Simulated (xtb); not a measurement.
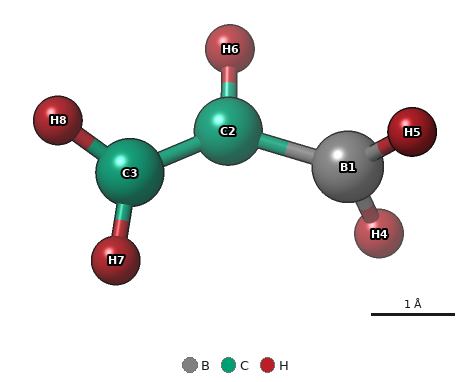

Fig. 1: The input geometry (ball-and-stick view, seen on its broad side; atoms are numbered from 1 in the order of the input). Bond lengths as drawn: B–C 1.51 Å, B–H 1.17 to 1.18 Å, C–C 1.34 Å and C–H 1.08 to 1.10 Å.

**Run report: C$_{2}$H$_{5}$B (charge +1), geometry relaxation (part 1 of 2)**

The run: geometry relaxation of C$_{2}$H$_{5}$B, charge +1, multiplicity 2, SMILES B[CH+][CH2]. Method and program: GFN2-xTB (xtb 6.7.1).

The geometry comes from this level: GFN2-xTB.

## What the program printed
```
* xtb version 6.7.1
   ID    Z sym.   atoms
    1    5 B      1
    2    6 C      2, 3
    3    1 H      4-8

           -------------------------------------------------
          |                Calculation Setup                |
           -------------------------------------------------

          program call               : xtb mol.xyz --opt vtight --gfn 2
          coordinate file            : mol.xyz
          omp threads                :                     1

           -------------------------------------------------
          |                 G F N 2 - x T B                 |
           -------------------------------------------------

      * Hamiltonian:
        H0-scaling (s, p, d)           1.850000    2.230000    2.230000
        zeta-weighting                 0.500000
      * Dispersion:
        s8                             2.700000
        a1                             0.520000
        a2                             5.000000
        s9                             5.000000
      * Repulsion:
        kExp                           1.500000    1.000000
        rExp                           1.000000
      * Coulomb:
        alpha                          2.000000
        third order                    shell-resolved
        anisotropic                    true
        a3                             3.000000
        a5                             4.000000
        cn-shift                       1.200000
        cn-exp                         4.000000
        max-rad                        5.000000

          ...................................................
          :                      SETUP                      :
          :.................................................:
          :  # basis functions                  17          :
          :  # atomic orbitals                  17          :
          :  # shells                           11          :
          :  # electrons                        15          :
          :  max. iterations                   250          :
          :  Hamiltonian                  GFN2-xTB          :
          :  restarted?                      false          :
          :  GBSA solvation                  false          :
          :  PC potential                    false          :
          :  electronic temp.          300.0000000     K    :
          :  accuracy                    1.0000000          :
          :  -> integral cutoff          0.2500000E+02      :
          :  -> integral neglect         0.1000000E-07      :
          :  -> SCF convergence          0.1000000E-05 Eh   :
          :  -> wf. convergence          0.1000000E-03 e    :
          :  Broyden damping             0.4000000          :
          :  net charge                          1          :
          :  unpaired electrons                  1          :
          ...................................................

 iter      E             dE          RMSdq      gap      omega  full diag
   1     -7.5892336 -0.758923E+01  0.944E+00    3.23       0.0  T
   2     -7.6221628 -0.329292E-01  0.580E+00    2.74       1.0  T
   3     -7.6193953  0.276753E-02  0.117E+00    3.14       1.0  T
   4     -7.6204887 -0.109344E-02  0.114E+00    2.74       1.0  T
   5     -7.6274656 -0.697690E-02  0.206E-01    3.11       1.0  T
   6     -7.6275763 -0.110714E-03  0.144E-01    3.04       1.0  T
   7     -7.6276642 -0.878553E-04  0.566E-02    3.05       1.0  T
   8     -7.6276676 -0.335246E-05  0.347E-02    3.07       1.0  T
   9     -7.6276791 -0.115884E-04  0.526E-03    3.06       6.7  T
  10     -7.6276791  0.436536E-07  0.332E-03    3.06      10.6  T
  11     -7.6276792 -0.108806E-06  0.840E-04    3.06      42.1  T
  12     -7.6276792 -0.723564E-08  0.138E-04    3.06     256.8  T

   *** convergence criteria satisfied after 12 iterations ***

         #    Occupation            Energy/Eh            Energy/eV
      -------------------------------------------------------------
         1        2.0000           -0.8688993             -23.6440
         2        2.0000           -0.7984575             -21.7271
         3        2.0000           -0.7541455             -20.5213
         4        2.0000           -0.7329235             -19.9439
         5        2.0000           -0.7058796             -19.2080
         6        2.0000           -0.6961957             -18.9444
         7        2.0000           -0.6674842             -18.1632
         8        1.0000           -0.6264819             -17.0474 (HOMO)
         9                         -0.5141172             -13.9898 (LUMO)
        10                         -0.4723234             -12.8526
        11                         -0.0953926              -2.5958
        12                         -0.0779120              -2.1201
        13                          0.0218915               0.5957
       ...                                ...                  ...
        17                          0.3546463               9.6504
      -------------------------------------------------------------
                  HL-Gap            0.1123647 Eh            3.0576 eV
             Fermi-level           -0.6086413 Eh          -16.5620 eV

 SCC (total)                   0 d,  0 h,  0 min,  0.007 sec
 SCC setup                      ...        0 min,  0.000 sec (  2.261%)
 Dispersion                     ...        0 min,  0.000 sec (  0.858%)
 classical contributions        ...        0 min,  0.000 sec (  0.414%)
 integral evaluation            ...        0 min,  0.001 sec (  8.472%)
 iterations                     ...        0 min,  0.004 sec ( 57.102%)
 molecular gradient             ...        0 min,  0.002 sec ( 26.705%)
 printout                       ...        0 min,  0.000 sec (  3.812%)

         :::::::::::::::::::::::::::::::::::::::::::::::::::::
         ::                     SUMMARY                     ::
         :::::::::::::::::::::::::::::::::::::::::::::::::::::
         :: total energy              -7.488387807393 Eh    ::
         :: gradient norm              0.000422413618 Eh/a0 ::
         :: HOMO-LUMO gap              3.057600238488 eV    ::
         ::.................................................::
         :: SCC energy                -7.627678745888 Eh    ::
         :: -> isotropic ES            0.118855397073 Eh    ::
         :: -> anisotropic ES         -0.016769984785 Eh    ::
         :: -> anisotropic XC          0.009059924287 Eh    ::
         :: -> dispersion             -0.001887365061 Eh    ::
         :: repulsion energy           0.139290938495 Eh    ::
         :: add. restraining           0.000000000000 Eh    ::
         :: total charge               1.000000000000 e     ::
         :::::::::::::::::::::::::::::::::::::::::::::::::::::

      -----------------------------------------------------------
     |                   =====================                   |
     |                        A N C O P T                        |
     |                   =====================                   |
     |               Approximate Normal Coordinate               |
     |                Rational Function Optimizer                |
      -----------------------------------------------------------
      -----------------------------------------------------------
     |                   =====================                   |
     |                        A N C O P T                        |
     |                   =====================                   |
     |               Approximate Normal Coordinate               |
     |                Rational Function Optimizer                |
      -----------------------------------------------------------

          ...................................................
          :                      SETUP                      :
          :.................................................:
          :   optimization level         verytight          :
          :   max. optcycles                   200          :
          :   ANC micro-cycles                  20          :
          :   degrees of freedom                18          :
          :.................................................:
          :   RF solver                   davidson          :
          :   write xtbopt.log                true          :
          :   linear?                        false          :
          :   energy convergence         0.1000000E-06 Eh   :
          :   grad. convergence          0.2000000E-03 Eh/α :
          :   maxmium RF displ.          1.0000000          :
          :   Hlow (freq-cutoff)         0.1000000E-01      :
          :   Hmax (freq-cutoff)         5.0000000          :
          :   S6 in model hess.         20.0000000          :
          ...................................................

generating ANC from exact Hessian ...
Using Lindh-Hessian (1995)
 Shifting diagonal of input Hessian by    3.9070250415618128E-003
 Lowest  eigenvalues of input Hessian
    0.000000    0.000000    0.000000    0.000000    0.000000    0.000000
    0.010000    0.014320    0.016385    0.028275    0.045125    0.064215
    0.076400    0.104459    0.147669    0.179487    0.199289    0.288335
 Highest eigenvalues
    0.535969    0.824509    0.886785    1.075512    1.356108    1.878428

........................................................................
.............................. CYCLE    1 ..............................
........................................................................

 iter      E             dE          RMSdq      gap      omega  full diag
   1     -7.6276792 -0.762768E+01  0.872E-05    3.06       0.0  T
   2     -7.6276792  0.364864E-11  0.986E-05    3.06     358.4  T
   3     -7.6276792 -0.890541E-10  0.191E-05    3.06    1849.1  T
     SCC iter.                  ...        0 min,  0.002 sec
     gradient                   ...        0 min,  0.002 sec
 * total energy  :    -7.4883878 Eh     change       -0.1269118E-09 Eh
   gradient norm :     0.0004226 Eh/α   predicted     0.0000000E+00 (-100.00%)
   displ. norm   :     0.0240994 α      lambda       -0.4311892E-05
   maximum displ.:     0.0230389 α      in ANC's #2, #4, #1, ...

........................................................................
.............................. CYCLE    2 ..............................
........................................................................

 iter      E             dE          RMSdq      gap      omega  full diag
   1     -7.6276105 -0.762761E+01  0.906E-02    3.06       0.0  T
   2     -7.6276106 -0.881879E-07  0.568E-02    3.06       1.0  T
   3     -7.6276067  0.386701E-05  0.201E-02    3.06       1.8  T
   4     -7.6276108 -0.413135E-05  0.261E-03    3.06      13.5  T
   5     -7.6276108  0.826328E-08  0.175E-03    3.06      20.2  T
   6     -7.6276108 -0.180155E-07  0.278E-04    3.06     127.3  T
   7     -7.6276108 -0.165936E-09  0.659E-05    3.06     536.4  T
     SCC iter.                  ...        0 min,  0.002 sec
     gradient                   ...        0 min,  0.002 sec
 * total energy  :    -7.4883852 Eh     change        0.2567753E-05 Eh
   gradient norm :     0.0009041 Eh/α   predicted    -0.2154859E-05 (-183.92%)
   displ. norm   :     0.0131879 α      lambda       -0.5221297E-05
   maximum displ.:     0.0120695 α      in ANC's #2, #4, #8, ...

........................................................................
.............................. CYCLE    3 ..............................
........................................................................

 iter      E             dE          RMSdq      gap      omega  full diag
   1     -7.6276578 -0.762766E+01  0.505E-02    3.06       0.0  T
   2     -7.6276578 -0.388441E-07  0.317E-02    3.06       1.1  T
   3     -7.6276569  0.855253E-06  0.957E-03    3.05       3.7  T
   4     -7.6276579 -0.925357E-06  0.154E-03    3.06      22.9  T
   5     -7.6276579  0.157469E-08  0.738E-04    3.06      47.9  T
   6     -7.6276579 -0.399082E-08  0.106E-04    3.06     333.6  T
     SCC iter.                  ...        0 min,  0.001 sec
     gradient                   ...        0 min,  0.002 sec
 * total energy  :    -7.4883893 Eh     change       -0.4047504E-05 Eh
   gradient norm :     0.0001951 Eh/α   predicted    -0.2612634E-05 ( -35.45%)
   displ. norm   :     0.0023965 α      lambda       -0.1370797E-06
   maximum displ.:     0.0018376 α      in ANC's #2, #8, #7, ...

........................................................................
.............................. CYCLE    4 ..............................
........................................................................

 iter      E             dE          RMSdq      gap      omega  full diag
   1     -7.6276417 -0.762764E+01  0.749E-03    3.06       0.0  T
   2     -7.6276417 -0.184282E-08  0.463E-03    3.06       7.6  T
   3     -7.6276417  0.552113E-08  0.822E-04    3.06      43.0  T
   4     -7.6276417 -0.578935E-08  0.204E-04    3.06     173.2  T
     SCC iter.                  ...        0 min,  0.001 sec
     gradient                   ...        0 min,  0.002 sec
 * total energy  :    -7.4883895 Eh     change       -0.1667861E-06 Eh
   gradient norm :     0.0001309 Eh/α   predicted    -0.6781479E-07 ( -59.34%)
   displ. norm   :     0.0059256 α      lambda       -0.2169823E-06
   maximum displ.:     0.0049184 α      in ANC's #2, #8, #7, ...

........................................................................
.............................. CYCLE    5 ..............................
........................................................................

 iter      E             dE          RMSdq      gap      omega  full diag
   1     -7.6276112 -0.762761E+01  0.196E-02    3.06       0.0  T
   2     -7.6276112 -0.216844E-08  0.122E-02    3.06       2.9  T
   3     -7.6276107  0.481146E-06  0.717E-03    3.06       4.9  T
   4     -7.6276112 -0.514030E-06  0.625E-04    3.06      56.5  T
   5     -7.6276112 -0.123095E-08  0.409E-04    3.06      86.4  T
     SCC iter.                  ...        0 min,  0.002 sec
     gradient                   ...        0 min,  0.002 sec
 * total energy  :    -7.4883896 Eh     change       -0.1453101E-06 Eh
   gradient norm :     0.0000529 Eh/α   predicted    -0.1078399E-06 ( -25.79%)
   displ. norm   :     0.0009759 α      lambda       -0.2447459E-07
   maximum displ.:     0.0005734 α      in ANC's #5, #2, #4, ...

........................................................................
.............................. CYCLE    6 ..............................
........................................................................

 iter      E             dE          RMSdq      gap      omega  full diag
   1     -7.6276159 -0.762762E+01  0.233E-03    3.06       0.0  T
   2     -7.6276159  0.633479E-09  0.138E-03    3.06      25.6  T
   3     -7.6276159  0.814092E-08  0.127E-03    3.06      27.8  T
   4     -7.6276159 -0.113536E-07  0.160E-04    3.06     220.6  T
   5     -7.6276159 -0.175518E-09  0.644E-05    3.06     548.9  T
     SCC iter.                  ...        0 min,  0.002 sec
     gradient                   ...        0 min,  0.002 sec
 * total energy  :    -7.4883896 Eh     change       -0.4051084E-08 Eh
   gradient norm :     0.0000431 Eh/α   predicted    -0.1132986E-07 ( 179.67%)
   displ. norm   :     0.0006271 α      lambda       -0.1495255E-07
   maximum displ.:     0.0003474 α      in ANC's #3, #5, #2, ...
```

Cost: the xtb run behind this (8 atoms in its input) needed 0.12 s of wall time on one thread of Intel Xeon at 2.5 GHz (Skylake/Cascade Lake). The command was `xtb mol.xyz --opt vtight --gfn 2 | tee xtb.out`. The host was shared with other jobs, which can slow a run.
